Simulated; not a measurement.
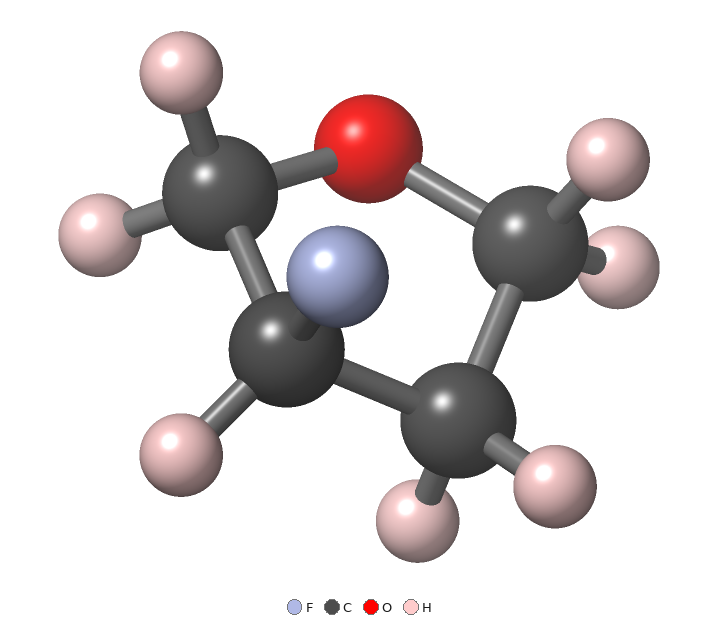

Every bond is drawn as one stick, whatever its order.

The geometry was computed by an optimisation with PBE0-D4/def2-TZVP.

What does the picture show?

Formula C₄H₇FO. As SMILES it reads `F[C@@H]1CCOC1`. Independent rings (smallest set): 1 of 5 members. Among its groups: ether, C–F bond. This geometry has C1 symmetry. Coordination: 4 C tetrahedral; 1 O bent.

The parts below concern this one geometry. Atoms keep their numbers from picture to picture.

**Vibrations**

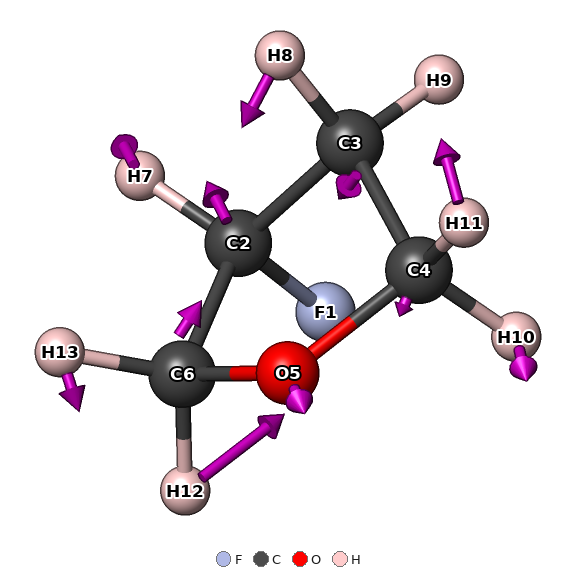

The arrows show one normal mode. Harmonic vibrations computed with RKS PBE0-D4/def2-TZVP at a stationary point of the same level.

Question: At what wavenumber does it lie?

Answer: 757 cm⁻¹; it is mode 6 of 33 counted from the lowest.

**Charges**

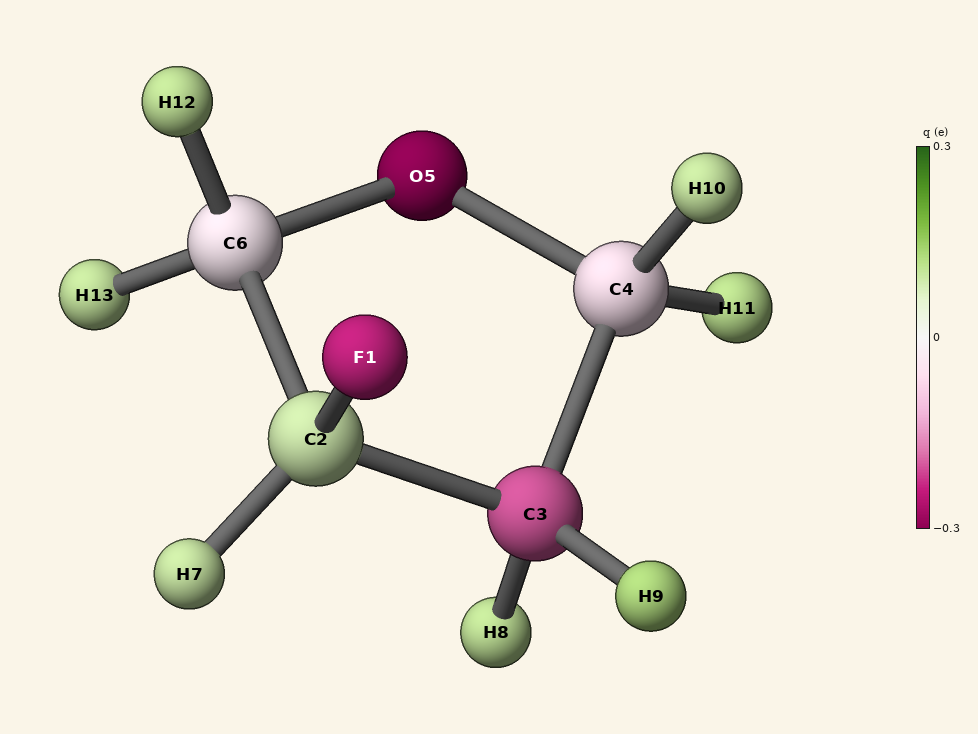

Atoms are coloured by their Mulliken charges. Method: RKS PBE0-D4/def2-TZVP.

Question: Which atom carries the highest charge (most positive or least negative)?

Answer: H9 (0.12 e).

Question: And the lowest?

Answer: O5 (−0.29 e).

Give the Mulliken charges atom by atom.

| atom | value (e) |
| --- | --- |
| F1 | −0.23 |
| C2 | 0.09 |
| C3 | −0.20 |
| C4 | −0.05 |
| O5 | −0.29 |
| C6 | −0.03 |
| H7 | 0.09 |
| H8 | 0.10 |
| H9 | 0.12 |
| H10 | 0.09 |
| H11 | 0.11 |
| H12 | 0.10 |
| H13 | 0.10 |

**Electronic properties**

Method: RKS ωB97M-V/def2-SVP.

Question: What is the LUMO energy (Kohn–Sham orbital)?

Answer: 3.37 eV.

Question: Give the HOMO energy (Kohn–Sham orbital) at this level.

Answer: −9.71 eV.

**Dipole moment**

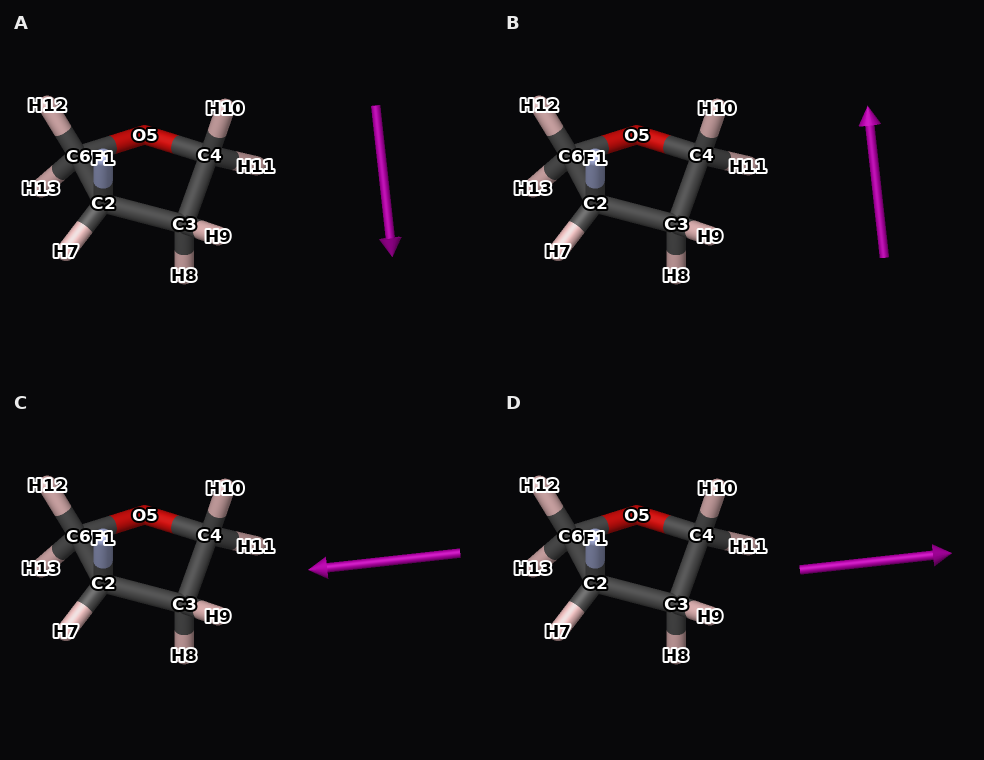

The same molecule four times, each with an arrow. Method: RKS B3LYP-D4/def2-TZVPP.

Question: Which arrow points along the dipole moment, from the negative to the positive end?

Answer: A. The dipole moment is 1.76 D; it points from the side of H12 to the side of H8 (the outermost atoms at the two ends).

Mulliken values depend strongly on the basis set and can even reverse the polarity of a bond.

Wall times with 13 atoms in the input: wB97M-V/def2-SVP single point, 4.8 s; B3LYP-D4/def2-TZVPP single point, 8 s; PBE0-D4/def2-TZVP relaxation, 47 s; PBE0-D4/def2-TZVP vibrational analysis, 4.8 min. They ran on 4 threads of AMD EPYC 7R43. Launch command: `dft run in.yaml --threads 4 --pin off --events-out ev --progress --plain --max-ram 10444MiB`. This isn't a like-for-like benchmark. The hosts were shared with other jobs. The program was a development build.
